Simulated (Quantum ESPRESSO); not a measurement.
# Core-hole calculation of the N K edge in Ca3GeN (Pm-3m), part 2 of 3

What does one-electron theory with a core hole give for the N K edge of Ca3GeN (Pm-3m)?

Quantum ESPRESSO 7.5; X-ray absorption near-edge structure, plane-wave PAW LDA, one-electron final states by a Lanczos continued fraction.

So far. Step 2 (The field without a hole): The mesh shows no gap, so the system is treated as a metal and the core electron is put at the Fermi level (neutral cell). Step 3 (Spectrum without a core hole, N atom 5): Main maxima below 24 eV (height): 0.3 eV (0.43), 3.6 eV (1.22), 5.5 eV (1.42), 7.5 eV (2.06), 8.3 eV (1.79), 9.9 eV (2.30) and 16.7 eV (1.08). A K edge sees empty p states on the absorber.

**6. The atom with a core hole**

Level of this step: all-electron atom with a core hole and its PAW potential, LDA, scalar-relativistic (Quantum ESPRESSO).

The final state has one core electron fewer, so a PAW data set is made for an atom with that hole.

Contents of N.lda-n-kjpaw-1sch.ld1.in:

```
&input
   title='N', zed=7., rel=1, iswitch=3, dft='PZ',
   config='1s1 2s2 2p4'
/
&inputp
   file_pseudopw='N.lda-n-kjpaw-1sch.UPF', author='',
   lpaw=.true.,
   pseudotype=3,
   lloc=-1,
   rcloc=1.2,
   which_augfun='PSQ',
   rmatch_augfun_nc=.true.,
   nlcc=.true.,
   new_core_ps=.true.,
   rcore=0.7,
   tm=.true.,
   zval=6,
   lgipaw_reconstruction=.true., use_paw_as_gipaw=.true.
/
4
2S  1  0  2.00  0.00  1.00  1.30  0.0
2S  1  0  0.00  2.00  1.00  1.30  0.0
2P  2  1  4.00  0.00  0.90  1.35  0.0
2P  2  1  0.00  0.05  0.90  1.35  0.0
```

The run is started by

```console
$ ld1.x < N.lda-n-kjpaw-1sch.ld1.in > N.lda-n-kjpaw-1sch.ld1.out
```

The program printed:

```text
     [... banner and references ...]
PAW data will be used for GIPAW calculation
     --------------------------- All-electron run ----------------------------

     N
     scalar relativistic calculation

     atomic number is  7.00
     dft =PZ   lsd =0 sic =0 latt =0  beta=0.20 tr2=1.0E-14
     Exchange-correlation= PZ
                           (   1   1   0   0   0   0   0)
     mesh =1085 r(mesh) =  99.89202 a.u. xmin = -7.00 dx = 0.01250
     1 Ry =  13.60569312 eV, c = 137.03599908

     n l     nl                  e(Ry)          e(Ha)          e(eV)
     1 0     1S 1( 1.00)       -31.8956       -15.9478      -433.9621
     2 0     2S 1( 2.00)        -1.5336        -0.7668       -20.8657
     2 1     2P 1( 4.00)        -0.7138        -0.3569        -9.7113

     final scf error:  8.4E-15 reached in  29 iterations

     Etot =     -78.736597 Ry,     -39.368299 Ha,   -1071.265979 eV

     Ekin =      78.255213 Ry,      39.127607 Ha,    1064.716416 eV
     Encl =    -191.187980 Ry,     -95.593990 Ha,   -2601.244983 eV
     Eh   =      44.001144 Ry,      22.000572 Ha,     598.666061 eV
     Exc  =      -9.804974 Ry,      -4.902487 Ha,    -133.403472 eV

     normalization and overlap integrals

     s(1S/1S) =  1.000000  <r> =   0.2216  <r2> =    0.0661  r(max) =   0.1447
     s(1S/2S) = -0.000183
     s(2S/2S) =  1.000000  <r> =   1.2273  <r2> =    1.8348  r(max) =   0.9315
     s(2P/2P) =  1.000000  <r> =   1.2535  <r2> =    2.0803  r(max) =   0.8119

     ------------------------ End of All-electron run ------------------------

     --------------------- Generating PAW atomic setup --------------------

      Generating local potential from pseudized AE potential:
      Matching radius rcloc =   1.2000

[...]
(   1   1   0   0   0   0   0)
     mesh =1085 r(mesh) =  99.89202 a.u. xmin = -7.00 dx = 0.01250
     1 Ry =  13.60569312 eV, c = 137.03599908

     n l     nl                  e(Ry)          e(Ha)          e(eV)
[...]
final scf error:  8.4E-15 reached in  29 iterations

     Etot =     -78.736597 Ry,     -39.368299 Ha,   -1071.265979 eV

     Ekin =      78.255213 Ry,      39.127607 Ha,    1064.716416 eV
     Encl =    -191.187980 Ry,     -95.593990 Ha,   -2601.244983 eV
     Eh   =      44.001144 Ry,      22.000572 Ha,     598.666061 eV
     Exc  =      -9.804974 Ry,      -4.902487 Ha,    -133.403472 eV

     normalization and overlap integrals

     s(1S/1S) =  1.000000  <r> =   0.2216  <r2> =    0.0661  r(max) =   0.1447
     s(1S/2S) = -0.000183
     s(2S/2S) =  1.000000  <r> =   1.2273  <r2> =    1.8348  r(max) =   0.9315
     s(2P/2P) =  1.000000  <r> =   1.2535  <r2> =    2.0803  r(max) =   0.8119

     ------------------------ End of All-electron run ------------------------

     ---------------------- Testing the pseudopotential ----------------------

     N
     scalar relativistic calculation

     atomic number is  7.00   valence charge is  6.00
     dft = SLA  PZ   NOGX NOGC   lsd =0 sic =0 latt =0  beta=0.20 tr2=1.0E-14
     mesh =1085 r(mesh) =  99.89202 xmin = -7.00 dx = 0.01250

     n l     nl             e AE (Ry)        e PS (Ry)    De AE-PS (Ry)
     1 0     2S   1( 2.00)       -1.53360       -1.53361        0.00001
     2 1     2P   1( 4.00)       -0.71377       -0.71377        0.00001

     eps = 2.1E-17  iter =  4

     Etot =     -78.736597 Ry,     -39.368299 Ha,   -1071.265979 eV
     Etotps =   -33.992339 Ry,     -16.996170 Ha,    -462.489336 eV

     Ekin =      31.584090 Ry,      15.792045 Ha,     429.723436 eV
     Encl =     -82.557208 Ry,     -41.278604 Ha,   -1123.248041 eV
     Ehrt =      26.785749 Ry,      13.392875 Ha,     364.438688 eV
     Ecxc =      -9.804970 Ry,      -4.902485 Ha,    -133.403420 eV
     (Ecc =      -0.141364 Ry,      -0.070682 Ha,      -1.923351 eV)

     ---------------------- End of pseudopotential test ----------------------
```

The job ended after 0.71 s (1 MPI rank of AMD EPYC 9R45, shared host; peak memory 0.12 GiB).

Removing the core electron and adding it to the valence shell costs the free atom 399.6 eV.

**7. Supercell with XCH, N atom 5**

The holes are 6.7 Å apart. The excited electron is kept in the cell, where it fills the lowest empty states and screens the hole.

Contents of scf.in:

```
&control
   calculation='scf', prefix='x', pseudo_dir='../pp', outdir='tmp', tprnfor=.true.
/
&system
   ibrav=0, nat=10, ntyp=4, nbnd=49
   ecutwfc=46, ecutrho=370
   occupations='smearing', smearing='mv', degauss=0.015
/
&electrons
   conv_thr=1.0e-07, electron_maxstep=120
   mixing_beta=0.5
/
ATOMIC_SPECIES
Ge 1.0 Ge.lda-n-kjpaw.UPF
Ca 1.0 Ca.lda-spn-kjpaw.UPF
N0 1.0 N.lda-n-kjpaw-1sch.UPF
N 1.0 N.lda-n-kjpaw.UPF
CELL_PARAMETERS angstrom
  4.75730000 0.00000000 4.75730000
  0.00000000 4.75730000 4.75730000
  0.00000000 -4.75730000 4.75730000
ATOMIC_POSITIONS crystal
Ge   0.00000000 0.00000000 0.00000000
Ge   0.00000000 0.50000000 0.50000000
Ca   0.50000000 0.00000000 0.50000000
Ca   0.50000000 0.50000000 0.00000000
Ca   0.50000000 0.00000000 0.00000000
Ca   0.50000000 0.50000000 0.50000000
Ca   0.00000000 0.50000000 0.00000000
Ca   0.00000000 0.00000000 0.50000000
N0   0.50000000 0.25000000 0.75000000
N    0.50000000 0.75000000 0.25000000
K_POINTS automatic
5 5 5 0 0 0
```

The run is started by

```console
$ OMP_NUM_THREADS=1 mpirun --oversubscribe --bind-to none -np 4 pw.x -nk 4 -in scf.in > scf.out
```

The program printed:

```text
     [... banner and references ...]
[banner, memory and clock lines left out]
using ibrav=0 with symmetry is DISCOURAGED, use correct ibrav instead

     G-vector sticks info

     bravais-lattice index     =            0
     lattice parameter (alat)  =      12.7138  a.u.
     unit-cell volume          =    1453.1425 (a.u.)^3
     number of atoms/cell      =           10
     number of atomic types    =            4
     number of electrons       =        79.00
     number of Kohn-Sham states=           49
     kinetic-energy cutoff     =      46.0000  Ry
     charge density cutoff     =     370.0000  Ry
     scf convergence threshold =      1.0E-07
     mixing beta               =       0.5000
     number of iterations used =            8  plain     mixing
     Exchange-correlation= SLA  PZ   NOGX NOGC
                           (   1   1   0   0   0   0   0)

     celldm(1)=  12.713772  celldm(2)=   0.000000  celldm(3)=   0.000000
     celldm(4)=   0.000000  celldm(5)=   0.000000  celldm(6)=   0.000000

     crystal axes: (cart. coord. in units of alat)
               a(1) = (   0.707107   0.000000   0.707107 )
               a(2) = (   0.000000   0.707107   0.707107 )
               a(3) = (   0.000000  -0.707107   0.707107 )

     reciprocal axes: (cart. coord. in units 2 pi/alat)
               b(1) = (  1.414214  0.000000 -0.000000 )
               b(2) = ( -0.707107  0.707107  0.707107 )
               b(3) = ( -0.707107 -0.707107  0.707107 )

     PseudoPot. #1 for Ge:     Pseudo is Projector augmented-wave + core cor, Zval =  4.0

     PseudoPot. #2 for Ca:     Pseudo is Projector augmented-wave + core cor, Zval = 10.0

[...]
Davidson diagonalization with overlap
     ethr =  3.91E-10,  avg # of iterations =  6.1

     End of self-consistent calculation

          k = 0.0000 0.0000 0.0000 (  7727 PWs)   bands (ev):

   -32.6394 -32.5661 -32.5661 -32.5661 -32.5315 -32.5315 -14.5134 -14.1283
   -14.1283 -14.1283 -14.1072 -14.1072 -14.1072 -13.8691 -13.8691 -13.8691
   -13.7292 -13.7292 -13.7292 -13.6649 -13.6649 -13.6649 -13.6054 -13.6054
    -7.5169  -4.1901  -0.2658   0.3715   2.7651   2.7651   2.7651   5.6046
     5.6046   5.6046   6.4428   6.4428   6.4428   7.9707   7.9707   7.9707
     8.0337   8.0337   8.8533   8.8533   8.8534   9.3422   9.4470   9.4470
     9.4470

     [... bands of 9 further k-points ...]

     the Fermi energy is     7.1300 ev

!    total energy              =   -1160.29674703 Ry
     total all-electron energy =    -16718.511835 Ry
     estimated scf accuracy    <       0.00000009 Ry
     smearing contrib. (-TS)   =       0.00234027 Ry
     internal energy E=F+TS    =   -1160.29908729 Ry

     The total energy is F=E-TS. E is the sum of the following terms:
     one-electron contribution =    -207.17606753 Ry
     hartree contribution      =     132.56702521 Ry
     xc contribution           =     -98.27673926 Ry
     ewald contribution        =    -342.40558055 Ry
     one-center paw contrib.   =    -645.00772517 Ry

     convergence has been achieved in  17 iterations

     Forces acting on atoms (cartesian axes, Ry/au):

     atom    1 type  1   force =    -0.00000000   -0.00000000    0.00000000
     atom    2 type  1   force =     0.00000000    0.00000000   -0.00000000
     atom    3 type  2   force =    -0.00000000    0.00000000   -0.01349365
[...]
atom    9 type  3   force =     0.00000000    0.00000000   -0.00000000
     atom   10 type  4   force =     0.00000000    0.00000000    0.00000000

     Total force =     0.033053     Total SCF correction =     0.000621

     XML data file, charge density, pseudopotentials, collected wavefunctions
```

Wall time 26 s (4 MPI ranks); peak memory 0.33 GiB; 1.7 min of CPU time.

Energy with the hole: -227466.941 eV, cores included.

**8. Spectrum with XCH, N atom 5**

The Lanczos recursion gives the spectrum without computing empty bands; each polarisation needs a run of its own on the full k mesh. xe0 is set between filled and empty states, and states below it are cut, here at the Fermi level, which holds the excited electron. The file of filecore holds the core orbital, taken from the hole-free data set.

Contents of xspectra.in:

```
&input_xspectra
   calculation='xanes_dipole', edge='K'
   prefix='x', outdir='tmp', xiabs=3, xe0=7.13
   xonly_plot=.false., x_save_file='xanes.sav'
   xniter=3000, xcheck_conv=20, xerror=0.005
   xcoordcrys=.false., xepsilon(1)=1, xepsilon(2)=0, xepsilon(3)=0
/
&plot
   xnepoint=413, xemin=-10, xemax=45, terminator=.true., cut_occ_states=.true.
   xgamma=0.4
/
&pseudos
   filecore='../N.wfc'
/
&cut_occ
   cut_desmooth=0.1, cut_stepl=0.05, cut_stepu=0.05, cut_ierror=1e-5
/
6 6 6 0 0 0
```

The run is started by

```console
$ OMP_NUM_THREADS=1 mpirun --oversubscribe --bind-to none -np 4 xspectra.x -nk 4 -in xspectra.in > xspectra.out
```

The program printed:

```text
     [... banner and references ...]
Reading input_file

     calculation: xanes_dipole

     xepsilon  [cartesian coordinates]:   1.000000   0.000000   0.000000

     xonly_plot: FALSE
        => complete calculation: Lanczos + spectrum plot

     filecore (core-wavefunction file): ../N.wfc

     main plot parameters:
        cut_occ_states: TRUE
        gamma_mode:  constant
        -> using xgamma [eV]:  0.40
        xemin [eV]: -10.00
        xemax [eV]:  45.00
        xnepoint:  413
        xe0 [eV]:   7.130000 (energy zero read in input file)

     WARNING: variable ef_r is obsolete

                      Reading SCF save directory: x.save

     tmp/x.save/

     Exchange-correlation= PZ
                           (   1   1   0   0   0   0   0)

     G-vector sticks info

                           Getting the Fermi energy

     From SCF save directory:
        ehomo [eV]:    7.3038 (highest occupied level)
        elumo [eV]:    7.5105 (lowest occupied level)
        ef    [eV]:    7.3038

     -> ef (in eV) will be written in x_save_file

                           Energy zero of the spectrum

     -> ef will NOT be used as energy zero of the spectrum
       (because xe0 read in input file)

     G-vector sticks info

     bravais-lattice index     =            0
     lattice parameter (alat)  =      12.7138  a.u.
     unit-cell volume          =    1453.1425 (a.u.)^3
     number of atoms/cell      =           10
     number of atomic types    =            4
     number of electrons       =        79.00
     number of Kohn-Sham states=           49
     kinetic-energy cutoff     =      46.0000  Ry
     charge density cutoff     =     370.0000  Ry
     Exchange-correlation= PZ
                           (   1   1   0   0   0   0   0)

     celldm(1)=  12.713772  celldm(2)=   0.000000  celldm(3)=   0.000000
     celldm(4)=   0.000000  celldm(5)=   0.000000  celldm(6)=   0.000000

     crystal axes: (cart. coord. in units of alat)
               a(1) = (   0.707107   0.000000   0.707107 )
               a(2) = (   0.000000   0.707107   0.707107 )
               a(3) = (   0.000000  -0.707107   0.707107 )

     reciprocal axes: (cart. coord. in units 2 pi/alat)
               b(1) = (  1.414214  0.000000 -0.000000 )
               b(2) = ( -0.707107  0.707107  0.707107 )
               b(3) = ( -0.707107 -0.707107  0.707107 )

     PseudoPot. #1 for Ge:     Pseudo is Projector augmented-wave + core cor, Zval =  4.0

     PseudoPot. #2 for Ca:     Pseudo is Projector augmented-wave + core cor, Zval = 10.0

     ../pp/N.lda-n-kjpaw-1sch.UPF
     Pseudo is Projector augmented-wave + core cor, Zval =  6.0
     Shape of augmentation charge: PSQ
     Using radial grid of 1085 points,  4 beta functions with:
                l(1) =   0
                l(2) =   0
                l(3) =   1
                l(4) =   1
     Q(r) pseudized with 0 coefficients

     ../pp/N.lda-n-kjpaw.UPF
     Pseudo is Projector augmented-wave + core cor, Zval =  5.0
     Shape of augmentation charge: PSQ
     Using radial grid of 1085 points,  4 beta functions with:
                l(1) =   0
                l(2) =   0
                l(3) =   1
                l(4) =   1
     Q(r) pseudized with 0 coefficients

     atomic species   valence    mass     pseudopotential
     Ge                4.00     1.00000     Ge( 1.00)
     Ca               10.00     1.00000     Ca( 1.00)
     N0                6.00     1.00000     N ( 1.00)
     N                 5.00     1.00000     N ( 1.00)

     48 Sym. Ops., with inversion, found

   Cartesian axes

     site n.     atom                  positions (alat units)
         1        Ge     tau(   1) = (   0.0000000   0.0000000   0.0000000  )
         2        Ge     tau(   2) = (   0.0000000   0.0000000   0.7071068  )
         3        Ca     tau(   3) = (   0.3535534  -0.3535534   0.7071068  )
         4        Ca     tau(   4) = (   0.3535534   0.3535534   0.7071068  )
         5        Ca     tau(   5) = (   0.3535534   0.0000000   0.3535534  )
         6        Ca     tau(   6) = (   0.3535534   0.0000000   1.0606602  )
         7        Ca     tau(   7) = (   0.0000000   0.3535534   0.3535534  )
         8        Ca     tau(   8) = (   0.0000000  -0.3535534   0.3535534  )
         9        N0     tau(   9) = (   0.3535534  -0.3535534   1.0606602  )
        10        N      tau(  10) = (   0.3535534   0.3535534   1.0606602  )

     number of k points=   216  Marzari-Vanderbilt smearing, width (Ry)=  0.0150

     Number of k-points >= 100: set verbosity='high' to print them.

     Dense  grid:   174519 G-vectors     FFT dimensions: (  80,  80,  80)

     Smooth grid:    61239 G-vectors     FFT dimensions: (  60,  60,  60)

     The potential is recalculated from file :
     tmp/x.save/charge-density

     Starting wfcs are   64 atomic wfcs
     Checking if some PAW data can be deallocated...

               Reading core wavefunction file for the absorbing atom

     ../N.wfc successfully read

                              Attributing the PAW radii
                     for the absorbing atom [units: Bohr radius]

        PAW proj 1: r_paw(l= 0)= 1.95  (1.5*r_cut)
        PAW proj 2: r_paw(l= 0)= 1.95  (1.5*r_cut)
        PAW proj 3: r_paw(l= 1)= 2.03  (1.5*r_cut)
        PAW proj 4: r_paw(l= 1)= 2.03  (1.5*r_cut)

        NB: The calculation will not necessary use all these r_paw values.
            - For a edge in the electric-dipole approximation,
              only the r_paw(l=1) values are used.
            - For a K edge in the electric-quadrupole approximation,
              only the r_paw(l=2) values are used.

            - For a L2 or L3 edge in the electric-quadrupole approximation,

              all projectors (s, p and d) are used.

                          Starting XANES calculation
                     in the electric dipole approximation

     Method of calculation based on the Lanczos recursion algorithm
        - STEP 1: Construction of a kpoint-dependent Lanczos basis,
          in which the Hamiltonian is tridiagonal (each 'iter'
          corresponds to the calculation of one more Lanczos vector)
        - STEP 2: Calculation of the cross-section as a continued fraction
          averaged over the k-points.

     ... Begin STEP 1 ...

        Radial transition matrix element(s) used in the calculation of the
        initial vector of the Lanczos basis (|tilde{phi}_abs> normalized)
        | For PAW proj. (l=1) #1: radial matrix element =   0.185967535
        | For PAW proj. (l=1) #2: radial matrix element =   0.225510362

NB: the    54 k-point are not all listed below because npool=  4
        |-------------------------------------------------------------
        ! k-point #     1:  ( 0.0000,  0.0000,  0.0000),  0.0093,   1
        |-------------------------------------------------------------
 okvan= T
        |   Norm of the initial Lanczos vector: 0.14955476E+00
        |   Estimated error at iter     20:   1.00686576
        |   Estimated error at iter     40:   0.67313917
        |   Estimated error at iter     60:   0.26335568
        |   Estimated error at iter     80:   0.26075944
        |   Estimated error at iter    100:   0.07082061
[...]
!   => CONVERGED at iter    180 with error=  0.00406733
        |-------------------------------------------------------------
        ! k-point #     2:  (-0.1179, -0.1179,  0.1179),  0.0093,   1
        |-------------------------------------------------------------
 okvan= T
        |   Norm of the initial Lanczos vector: 0.14955476E+00
[...]
!   => CONVERGED at iter    420 with error=  0.00385184
        |-------------------------------------------------------------
     [... 51 further k-points ...]
        ! k-point #    54:  (-0.5893, -0.3536,  0.8250),  0.0093,   1
        |-------------------------------------------------------------
 okvan= T
        |   Norm of the initial Lanczos vector: 0.14955473E+00
[...]
|   Estimated error at iter    380:   0.01679165
        |   Estimated error at iter    400:   0.00819912
        |   Estimated error at iter    420:   0.01175209
        !   => CONVERGED at iter    440 with error=  0.00430409

     Results of STEP 1 successfully written in x_save_file
     x_save_file name:
     ->  xanes.sav
     x_save_file version:  2

     ... End STEP 1 ...

     ... Begin STEP 2 ...

     The spectrum is calculated using the following parameters:
        xe0 [eV]:    7.1300
        the occupied states are elimintate from the spectrum
        xemin [eV]: -10.00
        xemax [eV]:  45.00
        xnepoint:  413
        constant broadening parameter [eV]:    0.400
        Core level energy [eV]:  -409.9
         (from electron binding energy of neutral atoms in X-ray data booklet)

     Cross-section successfully written in xanes.dat

     ... End STEP 2 ...

                                END JOB XSpectra
```

Elapsed: 72 s, on 4 MPI ranks; peak memory 0.26 GiB; 4.8 min of CPU time.

The N K spectrum, N atom 5, excited-electron core hole (neutral cell) (energy from the energy zero of the input (xe0, at the border of filled and empty states); intensity scaled to a mean of 1 over the first 20 eV; the points at xe0, where the cut of filled states can leave a spike, are interpolated):

```tsv
E (eV)	intensity
-2.0	0.04
-0.5	0.08
1.0	0.18
2.5	1.15
4.0	1.16
5.5	1.27
7.0	1.95
8.5	1.70
10.0	1.04
11.5	0.61
13.0	0.65
14.5	0.61
16.0	1.08
17.5	0.86
19.0	0.63
20.5	0.71
22.0	0.88
23.5	0.79
25.0	0.92
26.5	0.92
28.0	0.74
29.5	0.89
31.0	0.72
```

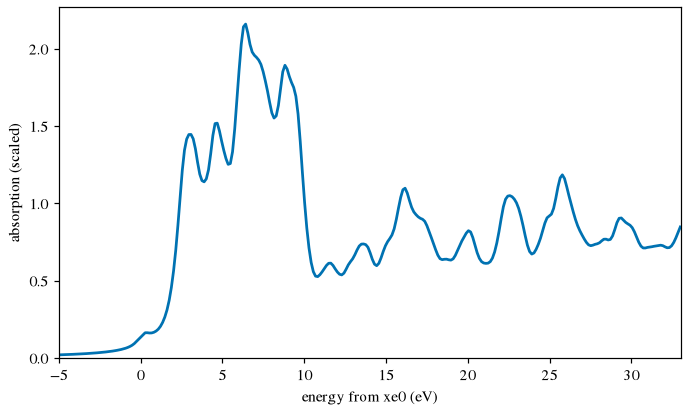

The N K edge, N atom 5, excited-electron core hole (neutral cell): main maxima at 4.7, 6.4 and 8.8 eV.

Main maxima below 24 eV (height): 3.1 eV (1.45), 4.7 eV (1.52), 6.4 eV (2.16), 8.8 eV (1.89), 16.2 eV (1.10) and 22.6 eV (1.05). 

The total-energy difference is 398.03 eV. One term is added: -7.76 eV, since the hole is spin-paired here and a spin-polarised one costs that much less in the free atom (computed apart). The photon energy is then 390.27 eV. The functional leaves an error in such absolute values: in the free atom LDA prices this hole 3.5 eV below PBE (computed apart), and PBE is itself good to a few eV.

[end of part 2 of 3]

[Banner, clock and machine lines of the logs are left out without a mark of their own.]

[Logs are printed without paths, hosts, clocks, repeated set-up lines and the standing remarks that a program may print on its own settings, such as how far it seeks lower states.]

[Hosts, paths, dates, database ids (printed as entryN), source tags and the programs' standing remarks are cut or masked in the printed files.]

[Lists of maxima count a maximum above −3 eV only where it reaches 4 % of the highest in the window and stands out from its surroundings by 2 % of it (1.5 % where it reaches 55 %); shoulders and weaker maxima are passed over, and of the rest the first, up to two pre-edge ones and the few strongest are named.]
